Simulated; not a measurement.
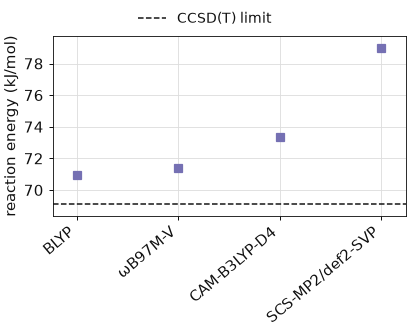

Electronic reaction energy of HfClF₃ ([F][Hf]([F])([F])[Cl]) + H₂S (S) → HfHSF₃ ([F][Hf]([F])([F])[SH]) + HCl (Cl) (SMILES in brackets) at several levels (functionals in def2-TZVPP unless a basis is named), isolated molecules at PBE0-D4 triple-zeta geometries, minima by their frequencies, no zero-point or thermal terms. The line is frozen-core CCSD(T) at the basis limit (MP2 extrapolated from triple and quadruple zeta, plus CCSD(T) less MP2 in a smaller set). No dispersion term is added to BLYP. The distance of SCS-MP2/def2-SVP to the limit includes basis error. Core potentials past Kr.

Q: What do zero-point energy and temperature add?

A: Zero-point change −2.8 kJ/mol; at 298.15 K and 1 bar the CCSD(T) limit plus thermal terms gives an enthalpy of reaction of 67.9 and a free energy of 63.7 kJ/mol (harmonic PBE0-D4 modes, ideal gas).

Q: Which level comes closest to the line (CCSD(T) limit), and which misses most?

A: Closest BLYP (71.0 kJ/mol), against 69.1 kJ/mol; farthest SCS-MP2/def2-SVP (79.0 kJ/mol).

Caveats: outer-core shells are correlated without core-valence functions, which makes the correlated values less sure; spin-orbit coupling is left out, and with Hf it can shift these values.
